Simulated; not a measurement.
## One crystal, many levels of theory: SiSe2 (1T monolayer)

What gap does each level of theory give for SiSe2 (1T monolayer), and in what time?

Main program and level: unnamed code; density functionals, hybrids and G0W0, plane waves, PAW.

## 1. Set-up

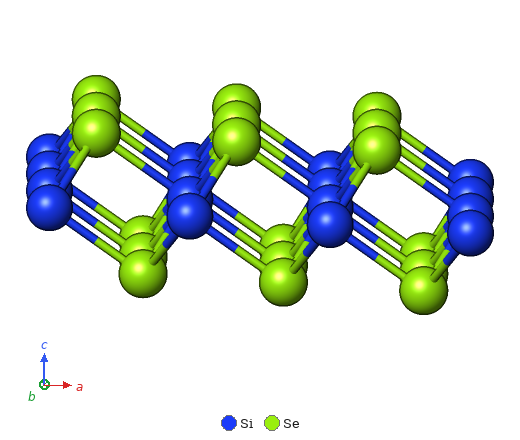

Start, viewed nearly edge on; silicon blue, selenium green. 3×3×1 cells are drawn. Some periodic images of atoms are drawn too.

The cell holds 3 atoms: 1 Si and 2 Se. Cell: a = 3.508 Å, b = 3.508 Å, c = 28.900 Å, α = 90.0°, β = 90.0°, γ = 120.0°. Vacuum lies along c.

The structure was relaxed with PBE. The runs that relaxed it are not among those shown. The Coulomb interaction is cut off across the vacuum.

The logs state that the PAW files were generated under PBE.

## 2. PBE on the 6×6×1 mesh

Levels along a band path and on the mesh show where this functional puts the band edges.

This step: DFT, PBE, plane waves, PAW; PAW set soft_1.

input.yaml

```yaml
crystal:
  lattice:
    - [3.5082383166, 0.0, 0.0]
    - [-1.7541191583, 3.0382235047, 0.0]
    - [0.0, 0.0, 28.9]
  atoms:
    - { symbol: Si, position: [0.0, 0.0, 0.5] }
    - { symbol: Se, position: [0.3333333333, 0.6666666667, 0.5496987747] }
    - { symbol: Se, position: [0.6666666667, 0.3333333333, 0.4503012253] }
  periodic: [true, true, false]
kpoints:
  mp_grid: { grid: [6, 6, 1] }
  band_path:
    path:
      - [0, 0, 0]
      - [0.5, 0, 0]
      - [0.3333333333333, 0.3333333333333, 0]
      - [0, 0, 0]
    npoints: 10
hamiltonian:
  xc: pbe
  pseudopotentials: { kind: paw, paw: { folder: soft_1 } }
scf:
  occupations: { method: fermi_dirac, width: 0.02 }
  n_extra_bands: 5
output:
  eigenvalues: true
  forces: true
  stress: true
  write_density: true
  write_potential: true
  elf: true
  volumetric_format: npy
```

The run is started by

```sh
$ dft run input.yaml --threads 4 --pin off --max-ram 17510MiB --backend cpu --events-out ev --progress --plain --runs-dir out
```

Numbers of over 12 decimals in the logs are rounded to 6 here.

Log:

```text
scf.n_extra_bands = 5 over 18 filled bands (N_el = 36.0): the run solves 23 bands
Engine: dft, aarch64-unknown-linux-gnu
Pseudopotentials: kind: paw
Pseudopotential: Si, paw, valence charge 4, recommended cutoff 420 eV (normal), soft_1/Si.paw
Pseudopotential: Se, paw, valence charge 16, recommended cutoff 420 eV (normal), soft_1/Se.paw
Functional definition: PBE
  parameter kappa = 0.804
  parameter beta = 0.066725
  exchange = pbe_x(kappa = kappa, mu = beta*pi^2/3)
  correlation = pbe_c(beta = beta)
Crystal: 3 atoms, lattice volume = 308.040 Å³
Basis set: ecut = 420 eV, 5971 PW (Γ), exchange–correlation on 48×48×400 points (8 copies of the dense FFT grid, shifted against one another)
Bands: 23, of which v1, the nominal top of the filled ones, is band 18 counted from 1 (17 counted from 0)
Symmetry: 12 space group operations
Space group: P-3m1 (ITA 164), of the structure as read, at distance tolerance 6.8e-5 Å
k-points: 7 of 36
Non-local potential: Si, projectors of the file, l = 0: 2, l = 1: 2, l = 2: 1
Non-local potential: Se, projectors of the file, l = 0: 2, l = 1: 2, l = 2: 3, l = 3: 1
PAW form: soft (Blöchl's): semilocal exchange-correlation on the pseudo side does not see the compensation charge
PAW one-centre angular grid: Si, 110 points (default); XC on 64 Gauss nodes
PAW one-centre angular grid: Se, 590 points (default); XC on 64 Gauss nodes
Initial density: superposition of atomic densities (neutral atoms: chi_scale 0, normalization atom)
Initial wavefunctions: pseudopotential atomic-orbital guess
Functional: x = pbe(κ = 0.804, μ = 0.219515), c = pbe(β = 0.066725)
iter 1 solved again at ethr=1.66e-3 eV; its pass at ethr=3.10e-3 eV (dr2=5.96e-1 eV) is discarded
SCF iter   1: F=—  HF=-11575.092605 eV  |F-HF|=—  |Δ(HF+E_count)|=         —  Δρ=1.43e-2  dr2=6.04e-1  ethr=1.66e-3  ⟨swp⟩=1.9  Hψ=1510  notcnv=0
preconditioner: auto → none  [insulator: Δε(μ)=0.672 eV  Ē_g=10.538 eV  σ=0.020 eV  W_gap=1.00  n_scr=16 (ndim 8)  ℏωp=8.5 eV  f_vac=0.761  D(μ)=0.00/eV (n_scr^D=0)  ε∞_Penn≈1.6]
SCF iter   2: F=—  HF=-11574.968478 eV  |F-HF|=—  |Δ(HF+E_count)|=   1.24e-1  Δρ=6.35e-3  dr2=7.96e-2  ethr=1.66e-3  ⟨swp⟩=3.6  Hψ=302  notcnv=0
SCF iter   3: F=—  HF=-11574.965786 eV  |F-HF|=—  |Δ(HF+E_count)|=   2.69e-3  Δρ=2.01e-3  dr2=2.17e-2  ethr=2.21e-4  ⟨swp⟩=3.7  Hψ=329  notcnv=0  defer=1
SCF iter   4: F=—  HF=-11574.965068 eV  |F-HF|=—  |Δ(HF+E_count)|=   7.19e-4  Δρ=9.50e-4  dr2=1.16e-2  ethr=6.04e-5  ⟨swp⟩=4.6  Hψ=314  notcnv=0  defer=2
SCF iter   5: F=—  HF=-11574.962466 eV  |F-HF|=—  |Δ(HF+E_count)|=   2.60e-3  Δρ=2.23e-4  dr2=1.70e-4  ethr=3.21e-5  ⟨swp⟩=3.4  Hψ=284  notcnv=0  defer=4
SCF iter   6: F=—  HF=-11574.962438 eV  |F-HF|=—  |Δ(HF+E_count)|=   2.82e-5  Δρ=4.79e-5  dr2=4.01e-6  ethr=4.71e-7  ⟨swp⟩=3.0  Hψ=364  notcnv=0  defer=4
SCF iter   7: F=—  HF=-11574.962401 eV  |F-HF|=—  |Δ(HF+E_count)|=   3.73e-5  Δρ=1.05e-5  dr2=2.96e-7  ethr=1.11e-8  ⟨swp⟩=3.4  Hψ=342  notcnv=0  defer=4
SCF iter   8: F=-11574.962401 eV  HF=-11574.962401 eV  |F-HF|=5.23e-8  |Δ(HF+E_count)|=   3.69e-7  Δρ=2.01e-6  dr2=1.05e-8  ethr=2.78e-10  ⟨swp⟩=21.0  Hψ=1607  notcnv=0
SCF 1 converged in 8 iterations: F = -11574.962401 eV  dr2 = 1.05e-8
  Residual-converged pass: ⟨swp⟩=1.0  Hψ=189  notcnv=0  max |occ|·‖R‖ = 7.0e-9 eV (tolerance 1.0e-8 eV)  dr2=1.05e-8  dr2_onsite=5.47e-8  max |Δocc| = 1.1e-15
[...]
NSCF: frozen V_eff on 31 k-points
SCF converged after 8 iterations
Free energy (F): -11574.962401 eV
Harris-Foulkes:  -11574.962401 eV  (|F-HF|=5.23e-8)
Internal energy: -11574.962400 eV  (E = F + TS)
E sigma→0 (E₀):  -11574.962400 eV
Entropy (-TS):   -0.000001 eV (-0.000 meV/atom)
Fermi energy:    -5.406476 eV
--- Per-component energies (eV) ---
  E_band       = -1233.660106
  E_kinetic    = 264.581218
  E_local      = -66685.549903  (includes V_loc(G=0)·N_el)
  E_nonlocal   = -688.346481
  E_hartree    = 33241.430911
  E_xc         = -227.327183
  E_vxc        = -229.530422  (∫ρ·V_xc dr)
  E_paw        = -4771.316438  (= ΣΔE_a)
  E_vpaw       = -377.662110  (= ΣTr[D̂ρ^β])
  E_aug_tail   = -0.000731  (compensation charges beyond the density's cutoff)
  E_ewald      = 27291.566207
  E_smearing   = -0.000001  (= −TS)
  E_closure    = -0.000000  (closes the sum)
  Σ components = -11574.962401   (vs F -11574.962401, Δ=0.00e0)
--- Forces (eV/Å), atoms counted from 1 ---
  atom   1  Si     0.00000000     0.00000000     0.00000000
  atom   2  Se     0.00000000    -0.00000000    -0.02392453
  atom   3  Se    -0.00000000     0.00000000     0.02392453
  max |Σ_I F_I| component: 2.31e-18 eV/Å
--- 2D stress c σ (N/m, compression-positive) ---
        0.113097       0.000000       0.000000
       -0.000000       0.113097       0.000000
        0.000000       0.000000       0.000000
  P = ½ c Tr σ = 0.1131 N/m
--- Band table (eV; the first three rows and the last of 7) ---
  k-point 0: bands = [... 14 lower, -6.1651, -6.1651, -5.9702, -5.9702, -3.4216, -2.1632, -1.3240, -1.3240, ... 1 higher]
  k-point 1: bands = [... 14 lower, -7.2895, -7.2477, -6.9133, -5.6586, -2.9506, -1.5433 (-1.5433°), -0.6947 (-0.6947°), -0.3430, ... 1 higher]
  k-point 2: bands = [... 14 lower, -8.6444, -8.2061, -6.6958, -6.0337, -4.4748, -1.1789, -0.7066, 0.1490, ... 1 higher]
  k-point 6: bands = [... 14 lower, -10.3676, -9.9420, -6.8622, -6.8622, -3.6135, -0.1437, -0.1437, 0.8922, ... 1 higher]
  ° read free of the cell's end (the report's vacuum.weakly_bound_levels)
```

Elapsed: 2.6 s, on 4 threads of Arm Neoverse V1, shared host; peak memory 0.57 GiB.

This step gave:

* filled bands: 18
* gap: 0.4780 eV
* valence top at: k = (0.150, 0.000, 0.000)
* conduction bottom at: M
* least direct gap: 1.087 eV
* cell height: 28.9 Å
* thickness between outer atoms: 2.873 Å
* ionisation potential (top face): 5.646 eV
* electron affinity (top face): 5.168 eV

Over mesh and path the gap is 0.478 eV, from k = (0.150, 0.000, 0.000) to k = (0.500, 0.000, 0.000). The least direct gap found is 1.087 eV, at k = (0.500, 0.000, 0.000).

## 3. PBE+SOC on the 9×9×1 mesh

This run has two-component orbitals with spin-orbit coupling.

This step: DFT, PBE with spin-orbit coupling, plane waves, PAW; PAW set soft_1.

Edit input.yaml of step 2 so:

```diff
@@ -11,3 +11,3 @@
 kpoints:
-  mp_grid: { grid: [6, 6, 1] }
+  mp_grid: { grid: [9, 9, 1] }
   band_path:
@@ -21,6 +21,9 @@
   xc: pbe
-  pseudopotentials: { kind: paw, paw: { folder: soft_1 } }
+  pseudopotentials: { kind: paw_fr, paw: { folder: soft_1 } }
 scf:
   occupations: { method: fermi_dirac, width: 0.02 }
-  n_extra_bands: 5
+  n_extra_bands: 10
+magnetization:
+  noncollinear: true
+  spin_orbit: true
 output:
@@ -29,5 +32 @@
   stress: true
-  write_density: true
-  write_potential: true
-  elf: true
-  volumetric_format: npy
```

Log:

```text
[...]
non-collinear run that drives no moment, with spin-orbit: no starting moment large enough to seed its density (crystal.atoms[].spin), no starting occupations that ask for one, no magnetisation constraint and no magnetic field, so the semilocal B_xc is pinned to zero
Crystal: 3 atoms, lattice volume = 308.040 Å³
Basis set: ecut = 420 eV, 5971 PW (Γ), exchange–correlation on 48×48×400 points (8 copies of the dense FFT grid, shifted against one another)
Bands: 46, of which v1, the nominal top of the filled ones, is band 36 counted from 1 (35 counted from 0)
Symmetry: 12 space group operations + 12 with time reversal
[...]
k-points: 12 of 81
Projection manifold: j_resolved (fully-relativistic pseudo-atomic orbitals)
[...]
atom   1  Si     0.00000000     0.00000000     0.00000000
  atom   2  Se     0.00000000    -0.00000000     0.00722292
  atom   3  Se     0.00000000     0.00000000    -0.00722292
  max |Σ_I F_I| component: 1.16e-18 eV/Å
--- 2D stress c σ (N/m, compression-positive) ---
        0.036269       0.000000       0.000000
        0.000000       0.036269       0.000000
        0.000000       0.000000       0.000000
  P = ½ c Tr σ = 0.0363 N/m
--- Band table (eV; the first three rows and the last of 12) ---
  k-point 0: bands = [... 32 lower, -6.0579, -6.0579, -5.8387, -5.8387, -3.4218, -3.4218, -2.1692, -2.1692, ... 6 higher]
  k-point 1: bands = [... 32 lower, -6.5723, -6.5723, -5.6585, -5.6585, -2.7388, -2.7388, -1.7984 (-1.7984°), -1.7984 (-1.7984°), ... 6 higher]
  k-point 2: bands = [... 32 lower, -6.8380, -6.8380, -5.7540, -5.7540, -3.4670, -3.4670, -1.2662, -1.2662, ... 6 higher]
  k-point 11: bands = [... 32 lower, -6.9085, -6.9085, -6.8318, -6.8318, -3.6193, -3.6193, -0.1522, -0.1522, ... 6 higher]
  ° read free of the cell's end (the report's vacuum.weakly_bound_levels)
[key lines of the parts left out:]
SCF converged after 8 iterations
Magnetization: |M| = 0.0000 μB,  M = (+0.0000, +0.0000, +0.0000) μB
Free energy (F): -11575.315581 eV
Fermi energy:    -5.372046 eV
```

It took 33 s on 4 threads; peak memory 1.2 GiB; 2.1 min of CPU time.

This step gave:

- filled bands: 36
- gap: 0.4841 eV
- valence top at: k = (0.150, 0.000, 0.000)
- conduction bottom at: M
- least direct gap: 1.076 eV
- cell height: 28.9 Å
- thickness between outer atoms: 2.873 Å
- ionisation potential (top face): 5.649 eV
- electron affinity (top face): 5.165 eV

Over mesh and path the gap is 0.484 eV, from k = (0.150, 0.000, 0.000) to k = (0.500, 0.000, 0.000). The least direct gap found is 1.076 eV, at k = (0.500, 0.000, 0.000). PBE+SOC against PBE: 0.484 − 0.478 = +0.006 eV. The runs also differ in mesh (6×6×1 and 9×9×1), so how much of this comes from spin-orbit coupling alone is not known.

## 4. HSE06 on the 6×6×1 mesh

HSE06 mixes in a quarter of exact exchange at short range.

This step: DFT, HSE06, plane waves, PAW; PAW set soft_1.

input.yaml

```yaml
crystal:
  lattice:
    - [3.5082383166, 0.0, 0.0]
    - [-1.7541191583, 3.0382235047, 0.0]
    - [0.0, 0.0, 28.9]
  atoms:
    - { symbol: Si, position: [0.0, 0.0, 0.5] }
    - { symbol: Se, position: [0.3333333333, 0.6666666667, 0.5496987747] }
    - { symbol: Se, position: [0.6666666667, 0.3333333333, 0.4503012253] }
  periodic: [true, true, false]
kpoints:
  mp_grid: { grid: [6, 6, 1] }
  band_path:
    path:
      - [0.0, 0.0, 0.0]
      - [0.5, 0.0, 0.0]
      - [0.3333333333, 0.3333333333, 0.0]
      - [0.15, 0.0, 0.0]
    npoints: 1
hamiltonian:
  xc: hse06
  pseudopotentials: { kind: paw, paw: { folder: soft_1 } }
scf:
  occupations: { method: fixed }
  n_extra_bands: 5
  convergence: { dr2_threshold: 1.0e-10 }
output:
  eigenvalues: true
```

Log:

```text
[...]
davidson cushion auto → on  (no smearing: the cushion is to keep the highest requested band from converging to the state above it; pin scf.eigensolver.cushion to override)
Crystal: 3 atoms, lattice volume = 308.040 Å³
Basis set: ecut = 420 eV, 5971 PW (Γ)
Bands: 23, of which v1, the nominal top of the filled ones, is band 18 counted from 1 (17 counted from 0)
Symmetry: 12 space group operations
[...]
k-points: 7 of 36
[...]
k-point 0: bands = [... 14 lower, -6.7629, -6.7629, -6.5070, -6.5070, -3.0931, -1.7842, -0.8991, -0.8991, ... 1 higher]
  k-point 1: bands = [... 14 lower, -7.9293, -7.9267, -7.5944, -6.1844, -2.6600, -1.1687, -0.2080, -0.0439, ... 1 higher]
  k-point 2: bands = [... 14 lower, -9.4695, -8.9835, -7.3600, -6.5896, -4.3015, -0.8093, -0.3632, 0.7061, ... 1 higher]
  k-point 6: bands = [... 14 lower, -11.3393, -10.8990, -7.5189, -7.5189, -3.3643, 0.2916, 0.2916, 1.4447, ... 1 higher]
  the weakly bound empty levels are not read free of the cell's end (exact_exchange)
[key lines of the parts left out:]
Free energy (F): -11578.414254 eV
Fermi energy:    -6.184351 eV
```

Elapsed: 54 s, on 4 threads; peak memory 3.7 GiB; 3.4 min of CPU time.

This step gave:

```
gap                             : 1.122 eV
valence top at                  : k = (0.150, 0.000, 0.000)
conduction bottom at            : M
least direct gap                : 1.783 eV
ionisation potential (top face) : 6.172 eV
electron affinity (top face)    : 5.050 eV
exact-exchange fraction         : 0.25
```

Over mesh and listed points the gap is 1.122 eV, from k = (0.150, 0.000, 0.000) to k = (0.500, 0.000, 0.000). The least direct gap found is 1.783 eV, at k = (0.500, 0.000, 0.000). On the 6×6×1 mesh alone the same run gives 1.135 eV, so that mesh misses an edge of HSE06: 1.135 − 1.122 = +0.013 eV. HSE06 against PBE: 1.122 − 0.478 = +0.644 eV, with the same mesh, files and cutoff, and both edges at the same k points.

## 5. PBE0 on the 6×6×1 mesh

PBE0 mixes in a quarter of exact exchange at all distances.

This step: DFT, PBE0, plane waves, PAW; PAW set soft_1.

Edit input.yaml of step 4 so:

```diff
@@ -20,3 +20,3 @@
 hamiltonian:
-  xc: hse06
+  xc: pbe0
   pseudopotentials: { kind: paw, paw: { folder: soft_1 } }
@@ -25,3 +25,2 @@
   n_extra_bands: 5
-  convergence: { dr2_threshold: 1.0e-10 }
 output:
```

Log:

```text
[...]
Crystal: 3 atoms, lattice volume = 308.040 Å³
Basis set: ecut = 420 eV, 5971 PW (Γ)
Bands: 23, of which v1, the nominal top of the filled ones, is band 18 counted from 1 (17 counted from 0)
Symmetry: 12 space group operations
[...]
k-points: 7 of 36
[...]
SCF iter   6: F=-11574.967192 eV  HF=-11574.967189 eV  |F-HF|=2.29e-6  |Δ(HF+E_count)|=   3.78e-6  Δρ=6.56e-5  dr2=6.36e-6  ethr=2.76e-7  ⟨swp⟩=3.1  Hψ=415  notcnv=0
[...]
k-point 0: bands = [... 14 lower, -7.1176, -7.1176, -6.8472, -6.8472, -2.7704, -1.4505, -0.5312, -0.5312, ... 1 higher]
  k-point 1: bands = [... 14 lower, -8.2987, -8.2929, -7.9737, -6.5224, -2.3059, -0.8352, 0.1701, 0.2111, ... 1 higher]
  k-point 2: bands = [... 14 lower, -9.8675, -9.3570, -7.7312, -6.9398, -3.9595, -0.4624, -0.0036, 1.0942, ... 1 higher]
  k-point 6: bands = [... 14 lower, -11.7565, -11.3051, -7.8885, -7.8885, -3.0022, 0.6623, 0.6623, 1.8315, ... 1 higher]
  the weakly bound empty levels are not read free of the cell's end (exact_exchange)
[key lines of the parts left out:]
Free energy (F): -11578.452086 eV
Fermi energy:    -6.522385 eV
```

The job ended after 52 s (4 threads; peak memory 3.7 GiB).

Numbers from this step:

* gap: 1.794 eV
* valence top at: k = (0.150, 0.000, 0.000)
* conduction bottom at: M
* least direct gap: 2.473 eV
* ionisation potential (top face): 6.508 eV
* electron affinity (top face): 4.713 eV
* exact-exchange fraction: 0.25

Over mesh and listed points the gap is 1.794 eV, from k = (0.150, 0.000, 0.000) to k = (0.500, 0.000, 0.000). The least direct gap found is 2.473 eV, at k = (0.500, 0.000, 0.000). On the 6×6×1 mesh alone the same run gives 1.809 eV, so that mesh misses an edge of PBE0: 1.809 − 1.794 = +0.015 eV. PBE0 against HSE06: 1.794 − 1.122 = +0.672 eV, with the same mesh, files and cutoff, and both edges at the same k points.

## 6. G0W0@PBE, 6×6×1 mesh, 597 empty bands, screening to 90 eV, PAW set soft_1 files

G0W0 replaces the xc potential by a self-energy built once from the orbitals of the start. Levels are corrected in the window of bands that the input names, at points of the mesh.

This step: G0W0 on PBE, plane waves, PAW; PAW set soft_1.

input.yaml

```yaml
crystal:
  lattice:
    - [3.5082383166, 0.0, 0.0]
    - [-1.7541191583, 3.0382235047, 0.0]
    - [0.0, 0.0, 28.9]
  atoms:
    - { symbol: Si, position: [0.0, 0.0, 0.5] }
    - { symbol: Se, position: [0.3333333333, 0.6666666667, 0.5496987747] }
    - { symbol: Se, position: [0.6666666667, 0.3333333333, 0.4503012253] }
  periodic: [true, true, false]
kpoints:
  mp_grid: { grid: [6, 6, 1] }
hamiltonian:
  xc: pbe
  pseudopotentials: { kind: paw, paw: { folder: soft_1 } }
scf:
  occupations: { method: fixed }
  convergence: { dr2_threshold: 1.0e-10 }
gw:
  n_empty_bands: 597
  ecut_chi: 90.0
  qp_bands: [v2, c2]
  qp_kpoints: band_edges
  screening: { model: contour_deformation }
```

Log:

```text
[...]
Crystal: 3 atoms, lattice volume = 308.040 Å³
Basis set: ecut = 420 eV, 5971 PW (Γ)
Bands: 22, of which v1, the nominal top of the filled ones, is band 18 counted from 1 (17 counted from 0)
Symmetry: 12 space group operations
[...]
k-points: 7 of 36
[...]
1    20     -1.5428    -7.6150    -3.7094   -11.8420  0.7674    -1.0198    -1.0251  root
[...]
6    17     -6.8620   -16.9054     1.9197   -14.2834  0.7148    -7.5793    -7.5642  root
     6    18     -6.8620   -16.9054     1.9197   -14.2834  0.7148    -7.5793    -7.5642  root
     6    19     -3.6133    -9.7433    -3.3818   -13.6281  0.7411    -3.1024    -3.1104  root
     6    20     -0.1435    -7.4819    -4.1991   -12.1899  0.7434     0.3747     0.3653  root
[key lines of the parts left out:]
SCF converged after 10 iterations
Free energy (F): -11574.962369 eV
Fermi energy:    -5.658350 eV
```

It took 4.6 min on 4 threads; peak memory 3.7 GiB; 18 min of CPU time.

This step gave:

| Property | Result |
| --- | --- |
| bands summed | 615 |
| plane waves in the screening matrix | 615 |
| G0W0 gap over the corrected points | 1.526 eV |
| k of the valence top | 0, 0.1667, 0 |
| k of the conduction bottom | 0, -0.5, 0 |
| starting gap on the mesh | 0.4903 eV |
| Z at the valence top | 0.7388 |
| Z at the conduction bottom | 0.7532 |
| least direct G0W0 gap over the corrected points | 2.153 eV |

Over 5 of 7 irreducible mesh points the G0W0 gap is 1.526 eV, from k = (0.000, 0.167, 0.000) to k = (0.000, -0.500, 0.000). The PBE gap of this run on the mesh is 0.490 eV. The two states that bound the G0W0 gap lie that far apart at the start, so the correction of the gap is 1.526 − 0.490 = +1.036 eV.

(Continued in part 2 of 2.)

[Paths, hosts, dates, memory and timing lines, banners, echoed tables and standing remarks are left out of the program output.]

[Logs are printed without paths, hosts, clocks, repeated set-up lines and the standing remarks that a program may print on its own settings, such as how far it seeks lower states.]

[Runs of the session that timed out or met a known fault of the program may be left out.]

[Cells called generated may have been cut or substituted from an entry of the Crystallography Open Database or the Materials Project.]

[Hosts, paths, dates, database ids (printed as entryN), source tags and the programs' standing remarks are cut or masked in the printed files.]
